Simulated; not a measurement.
# Molecular dynamics, with input and output: GeH2Cl2F2 (part 1 of 4)

System: GeH2Cl2F2.
Method: RKS B3LYP/def2-SVP.

It belongs to a series of runs on one base structure; here: dynamics from the highest image of the converged band.

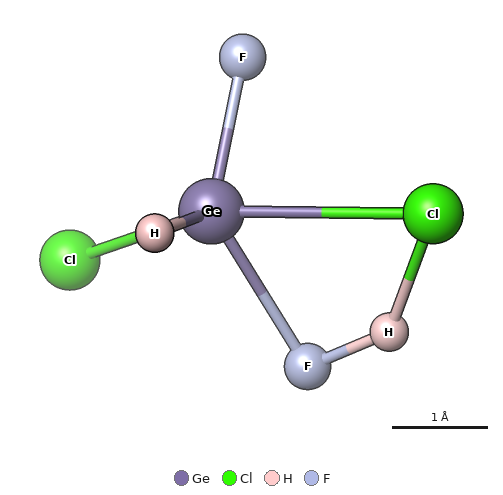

Figure 1. The starting structure (ball-and-stick view, seen at a tilt). Sticks mark near contacts.

### Results in brief

- outcome: finished
- mean temperature over the second half: 1296 K
- trajectory: 200 steps, 100 fs
- ensemble: nve
- temperature in the input: 300.0 K
- time step: 0.5 fs
- potential energy (last step): −87015.5351 eV
- mean-field energy (last step): −87015.5351 eV
- largest force (length of the vector) (last step): 1.532 eV/Å
- hardware: 2 threads of Arm Neoverse V1, 24 GiB of memory available, shared host
- wall time: 11 min (CPU time 21 min)
- peak memory: 0.26 GiB

### Remarks

So short a trajectory is not equilibrated.

### Input
```yaml
crystal:
  periodic: [false, false, false]
  atoms:
    - { symbol: Ge, position_ang: [0.063814, 0.253116, -0.069699] }
    - { symbol: Cl, position_ang: [0.729228, -0.315387, 2.288304] }
    - { symbol: H, position_ang: [1.439462, -0.141633, -0.590949] }
    - { symbol: Cl, position_ang: [-0.900032, 1.492932, -1.558362] }
    - { symbol: F, position_ang: [-1.15278, -0.96823, 0.0828] }
    - { symbol: F, position_ang: [0.231082, 1.891075, 1.071128] }
    - { symbol: H, position_ang: [0.511323, 1.245727, 1.913678] }
basis:
  gaussian: { orbitals: def2-SVP }
hamiltonian:
  xc: b3lyp
md:
  timestep: 0.5
  n_steps: 200
  ensemble: nve
  temperature: 300.0
  initial_velocities: maxwell_boltzmann
  seed: 2762
```

Run as:
```bash
dft run input.yaml --threads 2 --pin off --max-ram 3072MiB --backend cpu --events-out ev --progress --plain --runs-dir out
```

### The program's output
```
Engine: dft, aarch64-unknown-linux-gnu
Functional definition: B3LYP
  parameter a0 = 0.2
  parameter ax = 0.72
  parameter ac = 0.81
  exchange = (1 - a0 - ax)*slater_x + ax*b88_x + a0*exact_x
  correlation = (1 - ac)*vwn_rpa_c + ac*lyp_c
1067 factors; integrals over basis functions are off by at most 2.9e-4 eV
mean field evaluation 1: about -87011.2107 eV, gradient 4.6e1 eV
mean field evaluation 2: about -87003.1952 eV, gradient 8.7e1 eV
mean field evaluation 4: about -87014.6487 eV, gradient 2.7e0 eV
mean field evaluation 8: about -87014.6768 eV, gradient 2.0e-1 eV
mean field evaluation 16: about -87014.6768 eV, gradient 4.0e-5 eV
mean field -87014.67684078 eV, -3197.7303932322 hartree, gradient 4.0e-5 eV, S^2 0.000000; 0 other end points of the search recorded, 0 dependent functions left out
the calculation of the forces begins
reference -87014.67706099 eV, -3197.7304013250 hartree; 43, 43 occupied and 63, 63 virtual orbitals, 1067 factors
md step     0: t =     0.00 fs  T =   300.0 K  F+E_penalty+E_count = -87014.67684078 eV  E_kin = 0.193890 eV  conserved = -87014.48295078 eV  (27 SCF iters)
these checks for a lower state are left out or cut short: starts, cluster_reference, orbital_swaps, neighbouring_geometries, increment
1067 factors; integrals over basis functions are off by at most 2.9e-4 eV
mean field -87014.67527833 eV, -3197.7303358135 hartree, gradient 8.6e-6 eV, S^2 0.000000; 0 other end points of the search recorded, 0 dependent functions left out
the calculation of the forces begins
reference -87014.67549841 eV, -3197.7303439013 hartree; 43, 43 occupied and 63, 63 virtual orbitals, 1067 factors
md step     1: t =     0.50 fs  T =   297.6 K  F+E_penalty+E_count = -87014.67527833 eV  E_kin = 0.192337 eV  conserved = -87014.48294148 eV  (31 SCF iters)
[... from here on the SCF iterations and repeated set-up lines of each step are left out, up to the last step ...]
md step     2: t =     1.00 fs  T =   290.5 K  F+E_penalty+E_count = -87014.67065894 eV  E_kin = 0.187744 eV  conserved = -87014.48291504 eV  (31 SCF iters)
md step     3: t =     1.50 fs  T =   279.3 K  F+E_penalty+E_count = -87014.66339719 eV  E_kin = 0.180523 eV  conserved = -87014.48287403 eV  (31 SCF iters)
md step     4: t =     2.00 fs  T =   265.1 K  F+E_penalty+E_count = -87014.65413706 eV  E_kin = 0.171314 eV  conserved = -87014.48282289 eV  (31 SCF iters)
md step     5: t =     2.50 fs  T =   249.0 K  F+E_penalty+E_count = -87014.64368252 eV  E_kin = 0.160915 eV  conserved = -87014.48276737 eV  (31 SCF iters)
md step     6: t =     3.00 fs  T =   232.4 K  F+E_penalty+E_count = -87014.63290812 eV  E_kin = 0.150194 eV  conserved = -87014.48271363 eV  (31 SCF iters)
md step     7: t =     3.50 fs  T =   216.6 K  F+E_penalty+E_count = -87014.62266190 eV  E_kin = 0.139995 eV  conserved = -87014.48266732 eV  (25 SCF iters)
md step     8: t =     4.00 fs  T =   202.8 K  F+E_penalty+E_count = -87014.61367576 eV  E_kin = 0.131043 eV  conserved = -87014.48263313 eV  (24 SCF iters)
md step     9: t =     4.50 fs  T =   191.7 K  F+E_penalty+E_count = -87014.60649480 eV  E_kin = 0.123882 eV  conserved = -87014.48261314 eV  (25 SCF iters)
md step    10: t =     5.00 fs  T =   183.9 K  F+E_penalty+E_count = -87014.60143833 eV  E_kin = 0.118830 eV  conserved = -87014.48260789 eV  (25 SCF iters)
md step    11: t =     5.50 fs  T =   179.4 K  F+E_penalty+E_count = -87014.59859113 eV  E_kin = 0.115975 eV  conserved = -87014.48261601 eV  (25 SCF iters)
md step    12: t =     6.00 fs  T =   178.2 K  F+E_penalty+E_count = -87014.59782367 eV  E_kin = 0.115189 eV  conserved = -87014.48263482 eV  (25 SCF iters)
md step    13: t =     6.50 fs  T =   179.7 K  F+E_penalty+E_count = -87014.59883262 eV  E_kin = 0.116171 eV  conserved = -87014.48266120 eV  (25 SCF iters)
md step    14: t =     7.00 fs  T =   183.4 K  F+E_penalty+E_count = -87014.60119123 eV  E_kin = 0.118500 eV  conserved = -87014.48269154 eV  (25 SCF iters)
md step    15: t =     7.50 fs  T =   188.3 K  F+E_penalty+E_count = -87014.60440317 eV  E_kin = 0.121680 eV  conserved = -87014.48272298 eV  (31 SCF iters)
md step    16: t =     8.00 fs  T =   193.7 K  F+E_penalty+E_count = -87014.60795089 eV  E_kin = 0.125198 eV  conserved = -87014.48275290 eV  (31 SCF iters)
md step    17: t =     8.50 fs  T =   198.9 K  F+E_penalty+E_count = -87014.61133713 eV  E_kin = 0.128558 eV  conserved = -87014.48277943 eV  (31 SCF iters)
md step    18: t =     9.00 fs  T =   203.2 K  F+E_penalty+E_count = -87014.61411663 eV  E_kin = 0.131316 eV  conserved = -87014.48280101 eV  (31 SCF iters)
md step    19: t =     9.50 fs  T =   205.9 K  F+E_penalty+E_count = -87014.61591973 eV  E_kin = 0.133102 eV  conserved = -87014.48281723 eV  (29 SCF iters)
md step    20: t =    10.00 fs  T =   206.8 K  F+E_penalty+E_count = -87014.61646511 eV  E_kin = 0.133638 eV  conserved = -87014.48282693 eV  (31 SCF iters)
md step    21: t =    10.50 fs  T =   205.4 K  F+E_penalty+E_count = -87014.61557031 eV  E_kin = 0.132739 eV  conserved = -87014.48283104 eV  (31 SCF iters)
md step    22: t =    11.00 fs  T =   201.6 K  F+E_penalty+E_count = -87014.61315133 eV  E_kin = 0.130321 eV  conserved = -87014.48282987 eV  (31 SCF iters)
md step    23: t =    11.50 fs  T =   195.6 K  F+E_penalty+E_count = -87014.60922038 eV  E_kin = 0.126398 eV  conserved = -87014.48282228 eV  (32 SCF iters)
md step    24: t =    12.00 fs  T =   187.3 K  F+E_penalty+E_count = -87014.60388531 eV  E_kin = 0.121076 eV  conserved = -87014.48280944 eV  (32 SCF iters)
md step    25: t =    12.50 fs  T =   177.2 K  F+E_penalty+E_count = -87014.59733982 eV  E_kin = 0.114548 eV  conserved = -87014.48279206 eV  (31 SCF iters)
md step    26: t =    13.00 fs  T =   165.7 K  F+E_penalty+E_count = -87014.58985466 eV  E_kin = 0.107084 eV  conserved = -87014.48277046 eV  (31 SCF iters)
md step    27: t =    13.50 fs  T =   153.2 K  F+E_penalty+E_count = -87014.58176699 eV  E_kin = 0.099021 eV  conserved = -87014.48274570 eV  (25 SCF iters)
md step    28: t =    14.00 fs  T =   140.4 K  F+E_penalty+E_count = -87014.57346475 eV  E_kin = 0.090746 eV  conserved = -87014.48271908 eV  (26 SCF iters)
md step    29: t =    14.50 fs  T =   127.9 K  F+E_penalty+E_count = -87014.56536813 eV  E_kin = 0.082676 eV  conserved = -87014.48269248 eV  (25 SCF iters)
md step    30: t =    15.00 fs  T =   116.4 K  F+E_penalty+E_count = -87014.55790524 eV  E_kin = 0.075239 eV  conserved = -87014.48266648 eV  (25 SCF iters)
md step    31: t =    15.50 fs  T =   106.5 K  F+E_penalty+E_count = -87014.55148948 eV  E_kin = 0.068846 eV  conserved = -87014.48264321 eV  (25 SCF iters)
md step    32: t =    16.00 fs  T =    98.8 K  F+E_penalty+E_count = -87014.54649058 eV  E_kin = 0.063866 eV  conserved = -87014.48262440 eV  (25 SCF iters)
md step    33: t =    16.50 fs  T =    93.8 K  F+E_penalty+E_count = -87014.54320803 eV  E_kin = 0.060597 eV  conserved = -87014.48261146 eV  (24 SCF iters)
md step    34: t =    17.00 fs  T =    91.7 K  F+E_penalty+E_count = -87014.54184708 eV  E_kin = 0.059241 eV  conserved = -87014.48260569 eV  (25 SCF iters)
md step    35: t =    17.50 fs  T =    92.7 K  F+E_penalty+E_count = -87014.54249907 eV  E_kin = 0.059891 eV  conserved = -87014.48260785 eV  (25 SCF iters)
md step    36: t =    18.00 fs  T =    96.7 K  F+E_penalty+E_count = -87014.54512894 eV  E_kin = 0.062511 eV  conserved = -87014.48261815 eV  (24 SCF iters)
md step    37: t =    18.50 fs  T =   103.6 K  F+E_penalty+E_count = -87014.54957163 eV  E_kin = 0.066935 eV  conserved = -87014.48263629 eV  (24 SCF iters)
md step    38: t =    19.00 fs  T =   112.8 K  F+E_penalty+E_count = -87014.55553789 eV  E_kin = 0.072877 eV  conserved = -87014.48266123 eV  (23 SCF iters)
md step    39: t =    19.50 fs  T =   123.7 K  F+E_penalty+E_count = -87014.56263059 eV  E_kin = 0.079939 eV  conserved = -87014.48269131 eV  (24 SCF iters)
md step    40: t =    20.00 fs  T =   135.6 K  F+E_penalty+E_count = -87014.57037062 eV  E_kin = 0.087646 eV  conserved = -87014.48272444 eV  (24 SCF iters)
md step    41: t =    20.50 fs  T =   147.7 K  F+E_penalty+E_count = -87014.57823080 eV  E_kin = 0.095473 eV  conserved = -87014.48275816 eV  (29 SCF iters)
md step    42: t =    21.00 fs  T =   159.2 K  F+E_penalty+E_count = -87014.58567549 eV  E_kin = 0.102886 eV  conserved = -87014.48278971 eV  (24 SCF iters)
md step    43: t =    21.50 fs  T =   169.3 K  F+E_penalty+E_count = -87014.59220312 eV  E_kin = 0.109387 eV  conserved = -87014.48281661 eV  (31 SCF iters)
md step    44: t =    22.00 fs  T =   177.2 K  F+E_penalty+E_count = -87014.59738678 eV  E_kin = 0.114550 eV  conserved = -87014.48283648 eV  (31 SCF iters)
md step    45: t =    22.50 fs  T =   182.7 K  F+E_penalty+E_count = -87014.60091057 eV  E_kin = 0.118063 eV  conserved = -87014.48284773 eV  (31 SCF iters)
md step    46: t =    23.00 fs  T =   185.3 K  F+E_penalty+E_count = -87014.60259632 eV  E_kin = 0.119747 eV  conserved = -87014.48284935 eV  (31 SCF iters)
md step    47: t =    23.50 fs  T =   185.0 K  F+E_penalty+E_count = -87014.60241909 eV  E_kin = 0.119578 eV  conserved = -87014.48284106 eV  (31 SCF iters)
md step    48: t =    24.00 fs  T =   182.1 K  F+E_penalty+E_count = -87014.60050959 eV  E_kin = 0.117686 eV  conserved = -87014.48282373 eV  (31 SCF iters)
md step    49: t =    24.50 fs  T =   176.9 K  F+E_penalty+E_count = -87014.59714143 eV  E_kin = 0.114343 eV  conserved = -87014.48279835 eV  (31 SCF iters)
md step    50: t =    25.00 fs  T =   170.1 K  F+E_penalty+E_count = -87014.59270910 eV  E_kin = 0.109941 eV  conserved = -87014.48276820 eV  (31 SCF iters)
md step    51: t =    25.50 fs  T =   162.4 K  F+E_penalty+E_count = -87014.58768996 eV  E_kin = 0.104955 eV  conserved = -87014.48273520 eV  (24 SCF iters)
md step    52: t =    26.00 fs  T =   154.6 K  F+E_penalty+E_count = -87014.58260583 eV  E_kin = 0.099903 eV  conserved = -87014.48270238 eV  (24 SCF iters)
md step    53: t =    26.50 fs  T =   147.5 K  F+E_penalty+E_count = -87014.57797844 eV  E_kin = 0.095306 eV  conserved = -87014.48267232 eV  (24 SCF iters)
md step    54: t =    27.00 fs  T =   141.8 K  F+E_penalty+E_count = -87014.57428819 eV  E_kin = 0.091641 eV  conserved = -87014.48264693 eV  (24 SCF iters)
md step    55: t =    27.50 fs  T =   138.2 K  F+E_penalty+E_count = -87014.57193947 eV  E_kin = 0.089311 eV  conserved = -87014.48262812 eV  (25 SCF iters)
md step    56: t =    28.00 fs  T =   137.1 K  F+E_penalty+E_count = -87014.57123305 eV  E_kin = 0.088616 eV  conserved = -87014.48261684 eV  (25 SCF iters)
md step    57: t =    28.50 fs  T =   138.8 K  F+E_penalty+E_count = -87014.57234971 eV  E_kin = 0.089737 eV  conserved = -87014.48261317 eV  (25 SCF iters)
md step    58: t =    29.00 fs  T =   143.5 K  F+E_penalty+E_count = -87014.57534553 eV  E_kin = 0.092728 eV  conserved = -87014.48261724 eV  (25 SCF iters)
md step    59: t =    29.50 fs  T =   150.9 K  F+E_penalty+E_count = -87014.58015547 eV  E_kin = 0.097527 eV  conserved = -87014.48262809 eV  (25 SCF iters)
md step    60: t =    30.00 fs  T =   160.9 K  F+E_penalty+E_count = -87014.58660761 eV  E_kin = 0.103963 eV  conserved = -87014.48264424 eV  (24 SCF iters)
md step    61: t =    30.50 fs  T =   173.0 K  F+E_penalty+E_count = -87014.59444442 eV  E_kin = 0.111780 eV  conserved = -87014.48266404 eV  (25 SCF iters)
md step    62: t =    31.00 fs  T =   186.7 K  F+E_penalty+E_count = -87014.60334886 eV  E_kin = 0.120663 eV  conserved = -87014.48268561 eV  (25 SCF iters)
md step    63: t =    31.50 fs  T =   201.6 K  F+E_penalty+E_count = -87014.61297371 eV  E_kin = 0.130267 eV  conserved = -87014.48270696 eV  (28 SCF iters)
md step    64: t =    32.00 fs  T =   217.0 K  F+E_penalty+E_count = -87014.62297244 eV  E_kin = 0.140246 eV  conserved = -87014.48272679 eV  (31 SCF iters)
md step    65: t =    32.50 fs  T =   232.5 K  F+E_penalty+E_count = -87014.63302634 eV  E_kin = 0.150284 eV  conserved = -87014.48274232 eV  (31 SCF iters)
md step    66: t =    33.00 fs  T =   247.8 K  F+E_penalty+E_count = -87014.64287400 eV  E_kin = 0.160121 eV  conserved = -87014.48275272 eV  (31 SCF iters)
md step    67: t =    33.50 fs  T =   262.4 K  F+E_penalty+E_count = -87014.65233045 eV  E_kin = 0.169573 eV  conserved = -87014.48275707 eV  (31 SCF iters)
md step    68: t =    34.00 fs  T =   276.3 K  F+E_penalty+E_count = -87014.66130270 eV  E_kin = 0.178548 eV  conserved = -87014.48275476 eV  (31 SCF iters)
md step    69: t =    34.50 fs  T =   289.4 K  F+E_penalty+E_count = -87014.66979756 eV  E_kin = 0.187052 eV  conserved = -87014.48274597 eV  (31 SCF iters)
md step    70: t =    35.00 fs  T =   302.0 K  F+E_penalty+E_count = -87014.67792021 eV  E_kin = 0.195189 eV  conserved = -87014.48273155 eV  (31 SCF iters)
md step    71: t =    35.50 fs  T =   314.3 K  F+E_penalty+E_count = -87014.68586325 eV  E_kin = 0.203150 eV  conserved = -87014.48271298 eV  (31 SCF iters)
md step    72: t =    36.00 fs  T =   326.8 K  F+E_penalty+E_count = -87014.69388591 eV  E_kin = 0.211193 eV  conserved = -87014.48269248 eV  (31 SCF iters)
md step    73: t =    36.50 fs  T =   339.8 K  F+E_penalty+E_count = -87014.70228306 eV  E_kin = 0.219610 eV  conserved = -87014.48267319 eV  (31 SCF iters)
md step    74: t =    37.00 fs  T =   353.8 K  F+E_penalty+E_count = -87014.71134220 eV  E_kin = 0.228685 eV  conserved = -87014.48265767 eV  (31 SCF iters)
md step    75: t =    37.50 fs  T =   369.2 K  F+E_penalty+E_count = -87014.72129564 eV  E_kin = 0.238645 eV  conserved = -87014.48265029 eV  (31 SCF iters)
md step    76: t =    38.00 fs  T =   386.2 K  F+E_penalty+E_count = -87014.73226203 eV  E_kin = 0.249607 eV  conserved = -87014.48265487 eV  (31 SCF iters)
md step    77: t =    38.50 fs  T =   404.6 K  F+E_penalty+E_count = -87014.74419041 eV  E_kin = 0.261515 eV  conserved = -87014.48267495 eV  (31 SCF iters)
md step    78: t =    39.00 fs  T =   424.1 K  F+E_penalty+E_count = -87014.75681300 eV  E_kin = 0.274101 eV  conserved = -87014.48271203 eV  (31 SCF iters)
md step    79: t =    39.50 fs  T =   443.9 K  F+E_penalty+E_count = -87014.76962692 eV  E_kin = 0.286863 eV  conserved = -87014.48276420 eV  (31 SCF iters)
md step    80: t =    40.00 fs  T =   462.8 K  F+E_penalty+E_count = -87014.78192721 eV  E_kin = 0.299102 eV  conserved = -87014.48282473 eV  (31 SCF iters)
md step    81: t =    40.50 fs  T =   479.7 K  F+E_penalty+E_count = -87014.79291420 eV  E_kin = 0.310033 eV  conserved = -87014.48288100 eV  (31 SCF iters)
md step    82: t =    41.00 fs  T =   493.5 K  F+E_penalty+E_count = -87014.80188665 eV  E_kin = 0.318971 eV  conserved = -87014.48291585 eV  (27 SCF iters)
md step    83: t =    41.50 fs  T =   503.8 K  F+E_penalty+E_count = -87014.80849871 eV  E_kin = 0.325588 eV  conserved = -87014.48291108 eV  (31 SCF iters)
md step    84: t =    42.00 fs  T =   510.8 K  F+E_penalty+E_count = -87014.81301499 eV  E_kin = 0.330158 eV  conserved = -87014.48285706 eV  (30 SCF iters)
md step    85: t =    42.50 fs  T =   516.3 K  F+E_penalty+E_count = -87014.81643654 eV  E_kin = 0.333677 eV  conserved = -87014.48276001 eV  (30 SCF iters)
md step    86: t =    43.00 fs  T =   522.6 K  F+E_penalty+E_count = -87014.82037485 eV  E_kin = 0.337726 eV  conserved = -87014.48264836 eV  (31 SCF iters)
md step    87: t =    43.50 fs  T =   532.3 K  F+E_penalty+E_count = -87014.82661150 eV  E_kin = 0.344047 eV  conserved = -87014.48256442 eV  (31 SCF iters)
md step    88: t =    44.00 fs  T =   547.6 K  F+E_penalty+E_count = -87014.83645550 eV  E_kin = 0.353908 eV  conserved = -87014.48254752 eV  (31 SCF iters)
md step    89: t =    44.50 fs  T =   568.7 K  F+E_penalty+E_count = -87014.85016190 eV  E_kin = 0.367549 eV  conserved = -87014.48261286 eV  (31 SCF iters)
md step    90: t =    45.00 fs  T =   594.1 K  F+E_penalty+E_count = -87014.86671482 eV  E_kin = 0.383973 eV  conserved = -87014.48274178 eV  (31 SCF iters)
md step    91: t =    45.50 fs  T =   620.8 K  F+E_penalty+E_count = -87014.88411519 eV  E_kin = 0.401224 eV  conserved = -87014.48289084 eV  (31 SCF iters)
md step    92: t =    46.00 fs  T =   645.3 K  F+E_penalty+E_count = -87014.90004744 eV  E_kin = 0.417036 eV  conserved = -87014.48301143 eV  (31 SCF iters)
md step    93: t =    46.50 fs  T =   664.6 K  F+E_penalty+E_count = -87014.91262244 eV  E_kin = 0.429552 eV  conserved = -87014.48307023 eV  (31 SCF iters)
md step    94: t =    47.00 fs  T =   677.5 K  F+E_penalty+E_count = -87014.92089767 eV  E_kin = 0.437840 eV  conserved = -87014.48305805 eV  (31 SCF iters)
md step    95: t =    47.50 fs  T =   684.0 K  F+E_penalty+E_count = -87014.92503468 eV  E_kin = 0.442048 eV  conserved = -87014.48298712 eV  (31 SCF iters)
md step    96: t =    48.00 fs  T =   685.8 K  F+E_penalty+E_count = -87014.92613119 eV  E_kin = 0.443246 eV  conserved = -87014.48288567 eV  (31 SCF iters)
md step    97: t =    48.50 fs  T =   685.5 K  F+E_penalty+E_count = -87014.92584107 eV  E_kin = 0.443063 eV  conserved = -87014.48277835 eV  (31 SCF iters)
md step    98: t =    49.00 fs  T =   685.9 K  F+E_penalty+E_count = -87014.92594816 eV  E_kin = 0.443266 eV  conserved = -87014.48268190 eV  (31 SCF iters)
md step    99: t =    49.50 fs  T =   689.1 K  F+E_penalty+E_count = -87014.92799691 eV  E_kin = 0.445376 eV  conserved = -87014.48262042 eV  (31 SCF iters)
md step   100: t =    50.00 fs  T =   696.8 K  F+E_penalty+E_count = -87014.93297568 eV  E_kin = 0.450370 eV  conserved = -87014.48260556 eV  (28 SCF iters)
md step   101: t =    50.50 fs  T =   709.4 K  F+E_penalty+E_count = -87014.94113304 eV  E_kin = 0.458491 eV  conserved = -87014.48264188 eV  (31 SCF iters)
md step   102: t =    51.00 fs  T =   725.9 K  F+E_penalty+E_count = -87014.95190524 eV  E_kin = 0.469178 eV  conserved = -87014.48272679 eV  (31 SCF iters)
md step   103: t =    51.50 fs  T =   744.4 K  F+E_penalty+E_count = -87014.96397085 eV  E_kin = 0.481123 eV  conserved = -87014.48284796 eV  (31 SCF iters)
```
